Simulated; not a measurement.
# Run report: BSiH6OF, molecular dynamics (part 1 of 5)

The run: molecular dynamics of BSiH6OF. Method and program: RKS PBE0/def2-SVP.

It belongs to a series of runs on one base structure; here: dynamics from the highest image of the converged band.

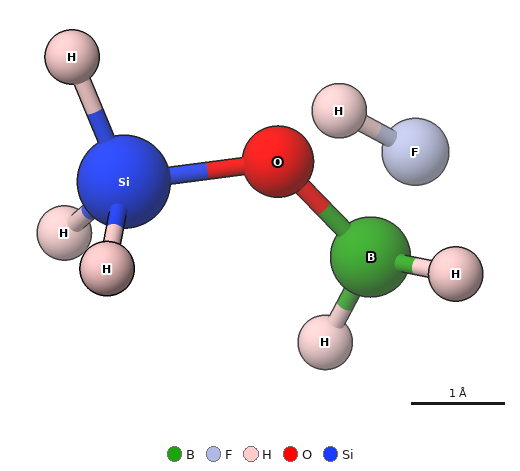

*The structure as given in the input (ball-and-stick view, seen at a tilt).*

Bond lengths as drawn: B–H 1.21 Å, B–O 1.51 Å, F–H 1.10 Å, H–Si 1.49 Å and O–Si 1.69 Å.

Input
```yaml
crystal:
  periodic: [false, false, false]
  atoms:
    - { symbol: B, position_ang: [-0.02912, -0.197041, 0.022676] }
    - { symbol: F, position_ang: [0.306862, -0.035742, 1.613744] }
    - { symbol: H, position_ang: [0.848515, 0.36466, -0.586471] }
    - { symbol: H, position_ang: [-1.191841, 0.097846, -0.145395] }
    - { symbol: O, position_ang: [0.211336, -1.668411, 0.232278] }
    - { symbol: Si, position_ang: [-0.773735, -2.95279, -0.259126] }
    - { symbol: H, position_ang: [-0.171663, -4.188063, 0.309754] }
    - { symbol: H, position_ang: [-2.160258, -2.762982, 0.256041] }
    - { symbol: H, position_ang: [-0.775606, -2.998053, -1.746159] }
    - { symbol: H, position_ang: [0.388212, -1.106926, 1.374957] }
basis:
  gaussian: { orbitals: def2-SVP }
hamiltonian:
  xc: pbe0
md:
  timestep: 0.5
  n_steps: 200
  ensemble: nve
  temperature: 100.0
  initial_velocities: maxwell_boltzmann
  seed: 3244
```

Run on 2 threads of Intel Xeon (Sapphire Rapids), 32 GiB of memory available, shared host.

Command:
```bash
dft run input.yaml --threads 2 --pin off --max-ram 3072MiB --backend cpu --events-out ev --progress --plain --runs-dir out
```

The program's output
```
Engine: dft, x86_64-unknown-linux-gnu
Functional definition: PBE0
  parameter a = 0.25
  parameter kappa = 0.804
  parameter beta = 0.06672455060314922
  exchange = (1 - a)*pbe_x(kappa = kappa, mu = beta*pi^2/3) + a*exact_x
  correlation = pbe_c(beta = beta)
950 factors; integrals over basis functions are off by at most 3.5e-4 eV
mean field evaluation 1: about -13397.8700 eV, gradient 3.9e1 eV
mean field evaluation 2: about -13394.8715 eV, gradient 5.7e1 eV
mean field evaluation 4: about -13400.6017 eV, gradient 2.8e0 eV
mean field evaluation 8: about -13400.6446 eV, gradient 4.0e-2 eV
mean field -13400.64456255 eV, -492.4646043906 hartree, gradient 5.0e-5 eV, S^2 0.000000; 0 other end points of the search recorded, 0 dependent functions left out
the calculation of the forces begins
reference -13400.64458957 eV, -492.4646053834 hartree; 21, 21 occupied and 69, 69 virtual orbitals, 950 factors
md step     0: t =     0.00 fs  T =   100.0 K  F+E_penalty+E_count = -13400.64456255 eV  E_kin = 0.103408 eV  conserved = -13400.54115455 eV  (23 SCF iters)
these checks for a lower state are left out or cut short: starts, cluster_reference, orbital_swaps, neighbouring_geometries, increment
950 factors; integrals over basis functions are off by at most 3.5e-4 eV
mean field evaluation 16: about -13400.6414 eV, gradient 4.8e-1 eV
mean field -13400.64214674 eV, -492.4645156112 hartree, gradient 2.0e-5 eV, S^2 0.000000; 0 other end points of the search recorded, 0 dependent functions left out
the calculation of the forces begins
reference -13400.64217372 eV, -492.4645166027 hartree; 21, 21 occupied and 69, 69 virtual orbitals, 950 factors
md step     1: t =     0.50 fs  T =    97.7 K  F+E_penalty+E_count = -13400.64214674 eV  E_kin = 0.101013 eV  conserved = -13400.54113353 eV  (23 SCF iters)
[... from here on the SCF iterations and repeated set-up lines of each step are left out, up to the last step ...]
md step     2: t =     1.00 fs  T =    91.2 K  F+E_penalty+E_count = -13400.63531481 eV  E_kin = 0.094260 eV  conserved = -13400.54105433 eV  (23 SCF iters)
md step     3: t =     1.50 fs  T =    81.6 K  F+E_penalty+E_count = -13400.62534896 eV  E_kin = 0.084417 eV  conserved = -13400.54093159 eV  (23 SCF iters)
md step     4: t =     2.00 fs  T =    71.0 K  F+E_penalty+E_count = -13400.61420426 eV  E_kin = 0.073411 eV  conserved = -13400.54079355 eV  (22 SCF iters)
md step     5: t =     2.50 fs  T =    61.3 K  F+E_penalty+E_count = -13400.60406773 eV  E_kin = 0.063394 eV  conserved = -13400.54067399 eV  (22 SCF iters)
md step     6: t =     3.00 fs  T =    54.4 K  F+E_penalty+E_count = -13400.59682150 eV  E_kin = 0.056217 eV  conserved = -13400.54060440 eV  (23 SCF iters)
md step     7: t =     3.50 fs  T =    51.2 K  F+E_penalty+E_count = -13400.59356065 eV  E_kin = 0.052959 eV  conserved = -13400.54060170 eV  (23 SCF iters)
md step     8: t =     4.00 fs  T =    51.9 K  F+E_penalty+E_count = -13400.59433136 eV  E_kin = 0.053668 eV  conserved = -13400.54066315 eV  (22 SCF iters)
md step     9: t =     4.50 fs  T =    55.5 K  F+E_penalty+E_count = -13400.59817277 eV  E_kin = 0.057405 eV  conserved = -13400.54076769 eV  (22 SCF iters)
md step    10: t =     5.00 fs  T =    60.5 K  F+E_penalty+E_count = -13400.60343931 eV  E_kin = 0.062555 eV  conserved = -13400.54088435 eV  (23 SCF iters)
md step    11: t =     5.50 fs  T =    65.1 K  F+E_penalty+E_count = -13400.60828040 eV  E_kin = 0.067298 eV  conserved = -13400.54098269 eV  (23 SCF iters)
md step    12: t =     6.00 fs  T =    67.8 K  F+E_penalty+E_count = -13400.61111729 eV  E_kin = 0.070077 eV  conserved = -13400.54104043 eV  (23 SCF iters)
md step    13: t =     6.50 fs  T =    67.6 K  F+E_penalty+E_count = -13400.61099176 eV  E_kin = 0.069942 eV  conserved = -13400.54104948 eV  (23 SCF iters)
md step    14: t =     7.00 fs  T =    64.5 K  F+E_penalty+E_count = -13400.60771637 eV  E_kin = 0.066704 eV  conserved = -13400.54101219 eV  (23 SCF iters)
md step    15: t =     7.50 fs  T =    58.9 K  F+E_penalty+E_count = -13400.60184272 eV  E_kin = 0.060903 eV  conserved = -13400.54093986 eV  (23 SCF iters)
md step    16: t =     8.00 fs  T =    51.9 K  F+E_penalty+E_count = -13400.59448834 eV  E_kin = 0.053640 eV  conserved = -13400.54084836 eV  (23 SCF iters)
md step    17: t =     8.50 fs  T =    44.8 K  F+E_penalty+E_count = -13400.58708644 eV  E_kin = 0.046331 eV  conserved = -13400.54075503 eV  (23 SCF iters)
md step    18: t =     9.00 fs  T =    39.1 K  F+E_penalty+E_count = -13400.58111090 eV  E_kin = 0.040435 eV  conserved = -13400.54067576 eV  (23 SCF iters)
md step    19: t =     9.50 fs  T =    36.0 K  F+E_penalty+E_count = -13400.57781923 eV  E_kin = 0.037195 eV  conserved = -13400.54062406 eV  (22 SCF iters)
md step    20: t =    10.00 fs  T =    36.2 K  F+E_penalty+E_count = -13400.57803842 eV  E_kin = 0.037430 eV  conserved = -13400.54060813 eV  (25 SCF iters)
md step    21: t =    10.50 fs  T =    40.0 K  F+E_penalty+E_count = -13400.58202238 eV  E_kin = 0.041390 eV  conserved = -13400.54063215 eV  (22 SCF iters)
md step    22: t =    11.00 fs  T =    47.1 K  F+E_penalty+E_count = -13400.58939215 eV  E_kin = 0.048699 eV  conserved = -13400.54069356 eV  (22 SCF iters)
md step    23: t =    11.50 fs  T =    56.5 K  F+E_penalty+E_count = -13400.59918076 eV  E_kin = 0.058398 eV  conserved = -13400.54078305 eV  (22 SCF iters)
md step    24: t =    12.00 fs  T =    66.8 K  F+E_penalty+E_count = -13400.60998690 eV  E_kin = 0.069102 eV  conserved = -13400.54088464 eV  (23 SCF iters)
md step    25: t =    12.50 fs  T =    76.6 K  F+E_penalty+E_count = -13400.62022900 eV  E_kin = 0.079251 eV  conserved = -13400.54097816 eV  (31 SCF iters)
md step    26: t =    13.00 fs  T =    84.5 K  F+E_penalty+E_count = -13400.62846414 eV  E_kin = 0.087422 eV  conserved = -13400.54104241 eV  (31 SCF iters)
md step    27: t =    13.50 fs  T =    89.6 K  F+E_penalty+E_count = -13400.63371369 eV  E_kin = 0.092652 eV  conserved = -13400.54106205 eV  (30 SCF iters)
md step    28: t =    14.00 fs  T =    91.6 K  F+E_penalty+E_count = -13400.63570792 eV  E_kin = 0.094677 eV  conserved = -13400.54103049 eV  (30 SCF iters)
md step    29: t =    14.50 fs  T =    90.9 K  F+E_penalty+E_count = -13400.63497544 eV  E_kin = 0.094020 eV  conserved = -13400.54095526 eV  (30 SCF iters)
md step    30: t =    15.00 fs  T =    88.8 K  F+E_penalty+E_count = -13400.63271823 eV  E_kin = 0.091861 eV  conserved = -13400.54085716 eV  (31 SCF iters)
md step    31: t =    15.50 fs  T =    86.8 K  F+E_penalty+E_count = -13400.63048439 eV  E_kin = 0.089720 eV  conserved = -13400.54076481 eV  (31 SCF iters)
md step    32: t =    16.00 fs  T =    86.1 K  F+E_penalty+E_count = -13400.62972399 eV  E_kin = 0.089019 eV  conserved = -13400.54070528 eV  (30 SCF iters)
md step    33: t =    16.50 fs  T =    87.7 K  F+E_penalty+E_count = -13400.63137215 eV  E_kin = 0.090677 eV  conserved = -13400.54069500 eV  (31 SCF iters)
md step    34: t =    17.00 fs  T =    91.7 K  F+E_penalty+E_count = -13400.63560040 eV  E_kin = 0.094868 eV  conserved = -13400.54073251 eV  (30 SCF iters)
md step    35: t =    17.50 fs  T =    97.7 K  F+E_penalty+E_count = -13400.64182396 eV  E_kin = 0.101021 eV  conserved = -13400.54080305 eV  (30 SCF iters)
md step    36: t =    18.00 fs  T =   104.5 K  F+E_penalty+E_count = -13400.64893305 eV  E_kin = 0.108050 eV  conserved = -13400.54088329 eV  (30 SCF iters)
md step    37: t =    18.50 fs  T =   110.9 K  F+E_penalty+E_count = -13400.65565254 eV  E_kin = 0.114702 eV  conserved = -13400.54095077 eV  (30 SCF iters)
md step    38: t =    19.00 fs  T =   116.0 K  F+E_penalty+E_count = -13400.66089349 eV  E_kin = 0.119903 eV  conserved = -13400.54099025 eV  (25 SCF iters)
md step    39: t =    19.50 fs  T =   118.9 K  F+E_penalty+E_count = -13400.66399677 eV  E_kin = 0.123000 eV  conserved = -13400.54099656 eV  (30 SCF iters)
md step    40: t =    20.00 fs  T =   119.8 K  F+E_penalty+E_count = -13400.66482626 eV  E_kin = 0.123853 eV  conserved = -13400.54097285 eV  (30 SCF iters)
md step    41: t =    20.50 fs  T =   118.8 K  F+E_penalty+E_count = -13400.66372706 eV  E_kin = 0.122800 eV  conserved = -13400.54092706 eV  (30 SCF iters)
md step    42: t =    21.00 fs  T =   116.6 K  F+E_penalty+E_count = -13400.66139651 eV  E_kin = 0.120525 eV  conserved = -13400.54087112 eV  (30 SCF iters)
md step    43: t =    21.50 fs  T =   114.0 K  F+E_penalty+E_count = -13400.65870954 eV  E_kin = 0.117894 eV  conserved = -13400.54081543 eV  (31 SCF iters)
md step    44: t =    22.00 fs  T =   112.0 K  F+E_penalty+E_count = -13400.65654839 eV  E_kin = 0.115779 eV  conserved = -13400.54076895 eV  (30 SCF iters)
md step    45: t =    22.50 fs  T =   111.1 K  F+E_penalty+E_count = -13400.65565522 eV  E_kin = 0.114917 eV  conserved = -13400.54073834 eV  (30 SCF iters)
md step    46: t =    23.00 fs  T =   112.0 K  F+E_penalty+E_count = -13400.65652217 eV  E_kin = 0.115794 eV  conserved = -13400.54072769 eV  (30 SCF iters)
md step    47: t =    23.50 fs  T =   114.7 K  F+E_penalty+E_count = -13400.65932460 eV  E_kin = 0.118586 eV  conserved = -13400.54073879 eV  (30 SCF iters)
md step    48: t =    24.00 fs  T =   119.1 K  F+E_penalty+E_count = -13400.66389829 eV  E_kin = 0.123129 eV  conserved = -13400.54076896 eV  (30 SCF iters)
md step    49: t =    24.50 fs  T =   124.7 K  F+E_penalty+E_count = -13400.66977174 eV  E_kin = 0.128958 eV  conserved = -13400.54081390 eV  (31 SCF iters)
md step    50: t =    25.00 fs  T =   130.9 K  F+E_penalty+E_count = -13400.67624703 eV  E_kin = 0.135382 eV  conserved = -13400.54086503 eV  (31 SCF iters)
md step    51: t =    25.50 fs  T =   137.0 K  F+E_penalty+E_count = -13400.68253804 eV  E_kin = 0.141627 eV  conserved = -13400.54091102 eV  (30 SCF iters)
md step    52: t =    26.00 fs  T =   142.2 K  F+E_penalty+E_count = -13400.68794966 eV  E_kin = 0.147010 eV  conserved = -13400.54093970 eV  (30 SCF iters)
md step    53: t =    26.50 fs  T =   146.1 K  F+E_penalty+E_count = -13400.69206734 eV  E_kin = 0.151126 eV  conserved = -13400.54094128 eV  (29 SCF iters)
md step    54: t =    27.00 fs  T =   148.9 K  F+E_penalty+E_count = -13400.69490537 eV  E_kin = 0.153993 eV  conserved = -13400.54091209 eV  (30 SCF iters)
md step    55: t =    27.50 fs  T =   151.0 K  F+E_penalty+E_count = -13400.69695354 eV  E_kin = 0.156095 eV  conserved = -13400.54085839 eV  (24 SCF iters)
md step    56: t =    28.00 fs  T =   153.1 K  F+E_penalty+E_count = -13400.69907350 eV  E_kin = 0.158278 eV  conserved = -13400.54079549 eV  (30 SCF iters)
md step    57: t =    28.50 fs  T =   156.2 K  F+E_penalty+E_count = -13400.70225096 eV  E_kin = 0.161505 eV  conserved = -13400.54074580 eV  (31 SCF iters)
md step    58: t =    29.00 fs  T =   161.0 K  F+E_penalty+E_count = -13400.70726169 eV  E_kin = 0.166534 eV  conserved = -13400.54072810 eV  (31 SCF iters)
md step    59: t =    29.50 fs  T =   167.9 K  F+E_penalty+E_count = -13400.71437993 eV  E_kin = 0.173629 eV  conserved = -13400.54075120 eV  (31 SCF iters)
md step    60: t =    30.00 fs  T =   176.4 K  F+E_penalty+E_count = -13400.72324449 eV  E_kin = 0.182435 eV  conserved = -13400.54080927 eV  (30 SCF iters)
md step    61: t =    30.50 fs  T =   185.7 K  F+E_penalty+E_count = -13400.73294768 eV  E_kin = 0.192064 eV  conserved = -13400.54088409 eV  (31 SCF iters)
md step    62: t =    31.00 fs  T =   194.7 K  F+E_penalty+E_count = -13400.74231447 eV  E_kin = 0.201362 eV  conserved = -13400.54095239 eV  (31 SCF iters)
md step    63: t =    31.50 fs  T =   202.4 K  F+E_penalty+E_count = -13400.75026165 eV  E_kin = 0.209267 eV  conserved = -13400.54099485 eV  (31 SCF iters)
md step    64: t =    32.00 fs  T =   208.0 K  F+E_penalty+E_count = -13400.75610281 eV  E_kin = 0.215102 eV  conserved = -13400.54100072 eV  (31 SCF iters)
md step    65: t =    32.50 fs  T =   211.5 K  F+E_penalty+E_count = -13400.75971002 eV  E_kin = 0.218738 eV  conserved = -13400.54097204 eV  (31 SCF iters)
md step    66: t =    33.00 fs  T =   213.3 K  F+E_penalty+E_count = -13400.76149701 eV  E_kin = 0.220578 eV  conserved = -13400.54091896 eV  (31 SCF iters)
md step    67: t =    33.50 fs  T =   214.1 K  F+E_penalty+E_count = -13400.76226672 eV  E_kin = 0.221411 eV  conserved = -13400.54085618 eV  (31 SCF iters)
md step    68: t =    34.00 fs  T =   214.9 K  F+E_penalty+E_count = -13400.76298553 eV  E_kin = 0.222187 eV  conserved = -13400.54079826 eV  (24 SCF iters)
md step    69: t =    34.50 fs  T =   216.4 K  F+E_penalty+E_count = -13400.76455383 eV  E_kin = 0.223797 eV  conserved = -13400.54075692 eV  (23 SCF iters)
md step    70: t =    35.00 fs  T =   219.4 K  F+E_penalty+E_count = -13400.76761990 eV  E_kin = 0.226881 eV  conserved = -13400.54073886 eV  (23 SCF iters)
md step    71: t =    35.50 fs  T =   224.1 K  F+E_penalty+E_count = -13400.77246421 eV  E_kin = 0.231718 eV  conserved = -13400.54074636 eV  (24 SCF iters)
md step    72: t =    36.00 fs  T =   230.3 K  F+E_penalty+E_count = -13400.77895829 eV  E_kin = 0.238180 eV  conserved = -13400.54077841 eV  (26 SCF iters)
md step    73: t =    36.50 fs  T =   237.7 K  F+E_penalty+E_count = -13400.78658922 eV  E_kin = 0.245760 eV  conserved = -13400.54082924 eV  (23 SCF iters)
md step    74: t =    37.00 fs  T =   245.3 K  F+E_penalty+E_count = -13400.79454658 eV  E_kin = 0.253656 eV  conserved = -13400.54089061 eV  (23 SCF iters)
md step    75: t =    37.50 fs  T =   252.3 K  F+E_penalty+E_count = -13400.80185630 eV  E_kin = 0.260904 eV  conserved = -13400.54095207 eV  (23 SCF iters)
md step    76: t =    38.00 fs  T =   257.8 K  F+E_penalty+E_count = -13400.80755163 eV  E_kin = 0.266550 eV  conserved = -13400.54100143 eV  (23 SCF iters)
md step    77: t =    38.50 fs  T =   260.9 K  F+E_penalty+E_count = -13400.81086703 eV  E_kin = 0.269840 eV  conserved = -13400.54102736 eV  (24 SCF iters)
md step    78: t =    39.00 fs  T =   261.5 K  F+E_penalty+E_count = -13400.81142424 eV  E_kin = 0.270405 eV  conserved = -13400.54101953 eV  (24 SCF iters)
md step    79: t =    39.50 fs  T =   259.6 K  F+E_penalty+E_count = -13400.80938022 eV  E_kin = 0.268406 eV  conserved = -13400.54097434 eV  (24 SCF iters)
md step    80: t =    40.00 fs  T =   255.9 K  F+E_penalty+E_count = -13400.80548019 eV  E_kin = 0.264584 eV  conserved = -13400.54089634 eV  (23 SCF iters)
md step    81: t =    40.50 fs  T =   251.6 K  F+E_penalty+E_count = -13400.80097826 eV  E_kin = 0.260178 eV  conserved = -13400.54080004 eV  (24 SCF iters)
md step    82: t =    41.00 fs  T =   248.2 K  F+E_penalty+E_count = -13400.79740380 eV  E_kin = 0.256696 eV  conserved = -13400.54070814 eV  (23 SCF iters)
md step    83: t =    41.50 fs  T =   247.1 K  F+E_penalty+E_count = -13400.79620434 eV  E_kin = 0.255558 eV  conserved = -13400.54064602 eV  (23 SCF iters)
md step    84: t =    42.00 fs  T =   249.2 K  F+E_penalty+E_count = -13400.79835226 eV  E_kin = 0.257719 eV  conserved = -13400.54063332 eV  (24 SCF iters)
md step    85: t =    42.50 fs  T =   254.7 K  F+E_penalty+E_count = -13400.80404205 eV  E_kin = 0.263366 eV  conserved = -13400.54067602 eV  (23 SCF iters)
md step    86: t =    43.00 fs  T =   262.9 K  F+E_penalty+E_count = -13400.81259611 eV  E_kin = 0.271832 eV  conserved = -13400.54076458 eV  (23 SCF iters)
md step    87: t =    43.50 fs  T =   272.5 K  F+E_penalty+E_count = -13400.82262331 eV  E_kin = 0.281749 eV  conserved = -13400.54087452 eV  (24 SCF iters)
md step    88: t =    44.00 fs  T =   281.8 K  F+E_penalty+E_count = -13400.83239226 eV  E_kin = 0.291416 eV  conserved = -13400.54097607 eV  (23 SCF iters)
md step    89: t =    44.50 fs  T =   289.4 K  F+E_penalty+E_count = -13400.84029112 eV  E_kin = 0.299247 eV  conserved = -13400.54104363 eV  (24 SCF iters)
md step    90: t =    45.00 fs  T =   294.1 K  F+E_penalty+E_count = -13400.84523022 eV  E_kin = 0.304168 eV  conserved = -13400.54106239 eV  (23 SCF iters)
md step    91: t =    45.50 fs  T =   295.8 K  F+E_penalty+E_count = -13400.84687912 eV  E_kin = 0.305848 eV  conserved = -13400.54103091 eV  (23 SCF iters)
md step    92: t =    46.00 fs  T =   294.7 K  F+E_penalty+E_count = -13400.84569659 eV  E_kin = 0.304737 eV  conserved = -13400.54096009 eV  (23 SCF iters)
md step    93: t =    46.50 fs  T =   292.0 K  F+E_penalty+E_count = -13400.84277313 eV  E_kin = 0.301907 eV  conserved = -13400.54086659 eV  (24 SCF iters)
md step    94: t =    47.00 fs  T =   288.9 K  F+E_penalty+E_count = -13400.83955873 eV  E_kin = 0.298787 eV  conserved = -13400.54077157 eV  (24 SCF iters)
md step    95: t =    47.50 fs  T =   287.1 K  F+E_penalty+E_count = -13400.83753998 eV  E_kin = 0.296846 eV  conserved = -13400.54069366 eV  (26 SCF iters)
md step    96: t =    48.00 fs  T =   287.5 K  F+E_penalty+E_count = -13400.83794384 eV  E_kin = 0.297297 eV  conserved = -13400.54064677 eV  (23 SCF iters)
md step    97: t =    48.50 fs  T =   291.0 K  F+E_penalty+E_count = -13400.84151191 eV  E_kin = 0.300873 eV  conserved = -13400.54063864 eV  (24 SCF iters)
md step    98: t =    49.00 fs  T =   297.6 K  F+E_penalty+E_count = -13400.84837253 eV  E_kin = 0.307702 eV  conserved = -13400.54067069 eV  (23 SCF iters)
md step    99: t =    49.50 fs  T =   306.8 K  F+E_penalty+E_count = -13400.85801809 eV  E_kin = 0.317280 eV  conserved = -13400.54073795 eV  (23 SCF iters)
md step   100: t =    50.00 fs  T =   317.7 K  F+E_penalty+E_count = -13400.86938361 eV  E_kin = 0.328554 eV  conserved = -13400.54082947 eV  (22 SCF iters)
md step   101: t =    50.50 fs  T =   328.9 K  F+E_penalty+E_count = -13400.88101606 eV  E_kin = 0.340084 eV  conserved = -13400.54093174 eV  (23 SCF iters)
md step   102: t =    51.00 fs  T =   338.7 K  F+E_penalty+E_count = -13400.89130717 eV  E_kin = 0.350280 eV  conserved = -13400.54102673 eV  (23 SCF iters)
md step   103: t =    51.50 fs  T =   345.9 K  F+E_penalty+E_count = -13400.89877557 eV  E_kin = 0.357679 eV  conserved = -13400.54109612 eV  (24 SCF iters)
md step   104: t =    52.00 fs  T =   349.3 K  F+E_penalty+E_count = -13400.90235508 eV  E_kin = 0.361231 eV  conserved = -13400.54112414 eV  (24 SCF iters)
md step   105: t =    52.50 fs  T =   348.7 K  F+E_penalty+E_count = -13400.90164239 eV  E_kin = 0.360541 eV  conserved = -13400.54110110 eV  (23 SCF iters)
md step   106: t =    53.00 fs  T =   344.3 K  F+E_penalty+E_count = -13400.89704451 eV  E_kin = 0.356017 eV  conserved = -13400.54102765 eV  (24 SCF iters)
md step   107: t =    53.50 fs  T =   337.4 K  F+E_penalty+E_count = -13400.88976345 eV  E_kin = 0.348848 eV  conserved = -13400.54091570 eV  (24 SCF iters)
md step   108: t =    54.00 fs  T =   329.6 K  F+E_penalty+E_count = -13400.88158816 eV  E_kin = 0.340798 eV  conserved = -13400.54079045 eV  (23 SCF iters)
md step   109: t =    54.50 fs  T =   322.8 K  F+E_penalty+E_count = -13400.87450023 eV  E_kin = 0.333817 eV  conserved = -13400.54068337 eV  (23 SCF iters)
md step   110: t =    55.00 fs  T =   318.7 K  F+E_penalty+E_count = -13400.87018429 eV  E_kin = 0.329561 eV  conserved = -13400.54062340 eV  (23 SCF iters)
md step   111: t =    55.50 fs  T =   318.1 K  F+E_penalty+E_count = -13400.86958112 eV  E_kin = 0.328954 eV  conserved = -13400.54062720 eV  (23 SCF iters)
md step   112: t =    56.00 fs  T =   321.0 K  F+E_penalty+E_count = -13400.87263137 eV  E_kin = 0.331939 eV  conserved = -13400.54069278 eV  (22 SCF iters)
```

Cost: the PBE0/def2-SVP dynamics run behind this (10 atoms in its input) took 4.2 min (wall time) on 2 threads of Intel Xeon Platinum 8488C (Sapphire Rapids). The machine was shared, so the time is rough. The program was a development build.
